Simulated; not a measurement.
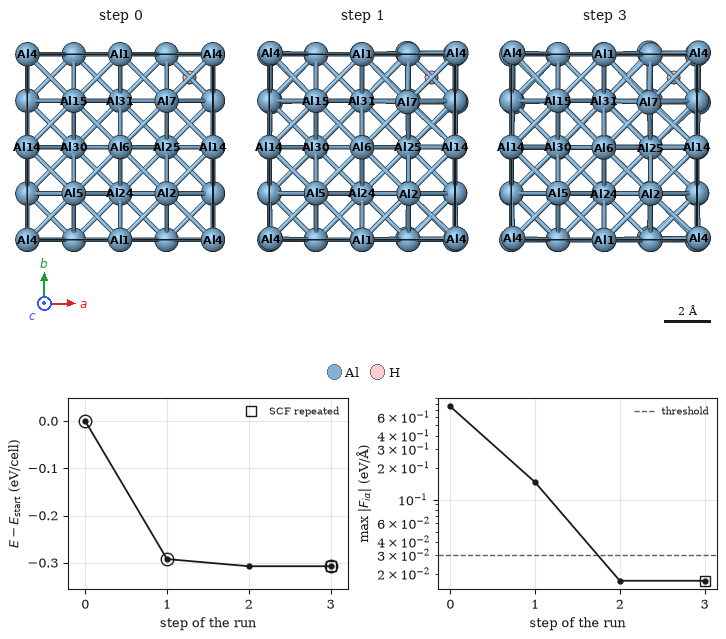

Frames of a relaxation of a defect cell of composition Al₃₂H, marked on the history of the run. Style: ball-and-stick. Shown: the cell of the calculation, along the c axis.

It is an interstitial H in fcc Al. The run was meant to prepare an end point of a later path (interstitial hop) calculation, from a guessed geometry; whether the relaxed structure still is that end point isn't judged here.

These are results of DFT PBEsol, scalar-relativistic, plane waves, PAW, not measurements.

Input file:
```yaml
crystal:
  lattice:
    - [8.1, 0.0, 0.0]
    - [0.0, 8.1, 0.0]
    - [0.0, 0.0, 8.1]
  atoms:
    - { symbol: Al, position: [0.5, 0.0, 0.0] }
    - { symbol: Al, position: [0.75, 0.25, 0.0] }
    - { symbol: Al, position: [0.75, 0.0, 0.25] }
    - { symbol: Al, position: [0.0, 0.0, 0.0] }
    - { symbol: Al, position: [0.25, 0.25, 0.0] }
    - { symbol: Al, position: [0.5, 0.5, 0.0] }
    - { symbol: Al, position: [0.75, 0.75, 0.0] }
    - { symbol: Al, position: [0.25, 0.0, 0.25] }
    - { symbol: Al, position: [0.5, 0.25, 0.25] }
    - { symbol: Al, position: [0.75, 0.5, 0.25] }
    - { symbol: Al, position: [0.5, 0.0, 0.5] }
    - { symbol: Al, position: [0.75, 0.25, 0.5] }
    - { symbol: Al, position: [0.75, 0.0, 0.75] }
    - { symbol: Al, position: [0.0, 0.5, 0.0] }
    - { symbol: Al, position: [0.25, 0.75, 0.0] }
    - { symbol: Al, position: [0.0, 0.25, 0.25] }
    - { symbol: Al, position: [0.25, 0.5, 0.25] }
    - { symbol: Al, position: [0.5, 0.75, 0.25] }
    - { symbol: Al, position: [0.0, 0.0, 0.5] }
    - { symbol: Al, position: [0.25, 0.25, 0.5] }
    - { symbol: Al, position: [0.5, 0.5, 0.5] }
    - { symbol: Al, position: [0.75, 0.75, 0.5] }
    - { symbol: Al, position: [0.25, 0.0, 0.75] }
    - { symbol: Al, position: [0.5, 0.25, 0.75] }
    - { symbol: Al, position: [0.75, 0.5, 0.75] }
    - { symbol: Al, position: [0.0, 0.75, 0.25] }
    - { symbol: Al, position: [0.0, 0.5, 0.5] }
    - { symbol: Al, position: [0.25, 0.75, 0.5] }
    - { symbol: Al, position: [0.0, 0.25, 0.75] }
    - { symbol: Al, position: [0.25, 0.5, 0.75] }
    - { symbol: Al, position: [0.5, 0.75, 0.75] }
    - { symbol: Al, position: [0.0, 0.75, 0.75] }
    - { symbol: H, position: [0.8733917, 0.8751003, 0.1245141] }
basis:
  ecutwfc: 420.0
kpoints:
  mp_grid: { grid: [3, 3, 3] }
hamiltonian:
  xc: pbesol
scf:
  occupations: { method: gaussian, width: 0.1 }
  lower_state_search: "off"
relax:
  f_tol: 0.03
  max_steps: 60
  adjacent_minimum: "off"
```

Command:
```bash
dft run input.yaml --threads 4 --pin off --max-ram 10240MiB --backend cpu --events-out ev --progress --plain --runs-dir out
```

### Describe the path.

Over 2 accepted moves (3 points after the start) the energy falls by 0.307 eV per cell of the calculation. Largest force component: 0.76 eV/Å at the start, 0.017 eV/Å at the end. 1 step only repeated the SCF at the same geometry. The largest moves, 0.13 Å, are those of Al3, Al4, Al7 and Al26. Al7 goes along [−1 −1 −1]. By element the largest moves are Al 0.13 Å, H 0.01 Å. The lattice vectors keep their values. Some distances before and after: Al3–Al7 2.864 → 3.075 Å, Al3–Al26 2.864 → 3.074 Å, Al7–H33 1.744 → 1.878 Å, Al3–H33 1.748 → 1.880 Å. From step 0 to 1: Al atoms move most (0.10 Å), energy −0.292 eV per cell of the calculation. From step 1 to 3: Al atoms move most (0.03 Å), energy −15.1 meV per cell of the calculation.

Limits of the set-up: the periodic images lie only 8.1 Å apart, so the values are limited by the cell's size.

The PBEsol relaxation behind this (33 atoms in its input) took 18 s of wall time on 4 threads of Intel Xeon 6975P-C (Granite Rapids), with a peak memory of 1.4 GiB. The host was shared with other jobs. The program was a development build.
